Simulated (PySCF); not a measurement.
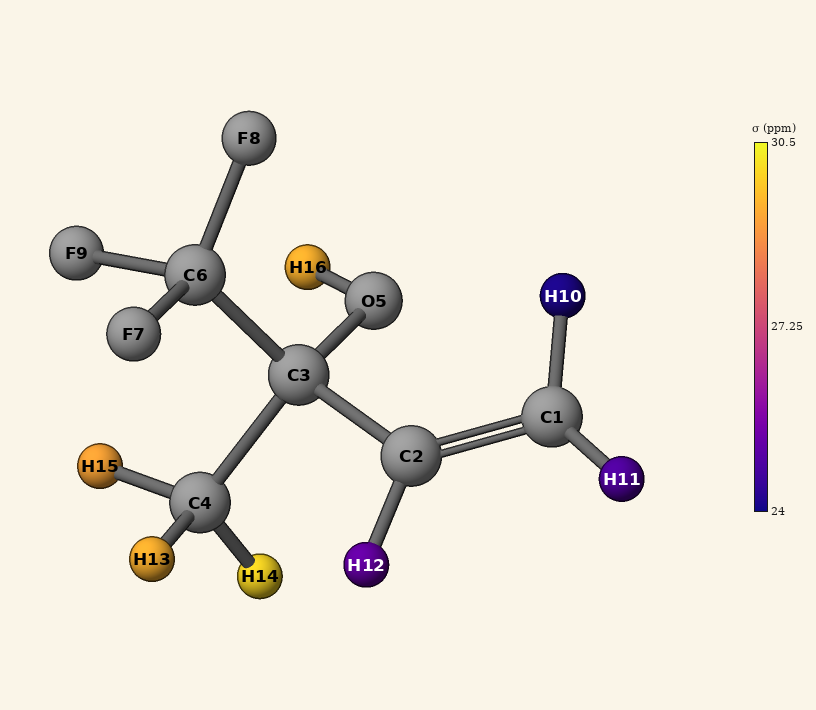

Atoms are coloured by their isotropic NMR shieldings (H only, the others grey). Geometry: a frame of a GFN2-xTB molecular-dynamics simulation, not a minimum. Method: GIAO PBE0/pcSseg-1 NMR shielding, non-relativistic, gas phase (PySCF 2.14.0).

Which H atom is the most shielded (lowest chemical shift)?

Answer. H14 (30.02 ppm).

Which H atom is the least shielded (highest chemical shift)?

Answer. H10 (24.17 ppm).

How wide is the range of H shifts?

Answer. 5.85 ppm.

List the isotropic NMR shieldings of the H atoms.

```csv
atom,σ (ppm)
H10,24.17
H11,24.93
H12,25.25
H13,29.39
H14,30.02
H15,29.16
H16,29.42
```

The PBE0/pcSseg-1 NMR shielding run behind this (16 atoms in its input) took 70 s (wall time) on one thread (processor not recorded).
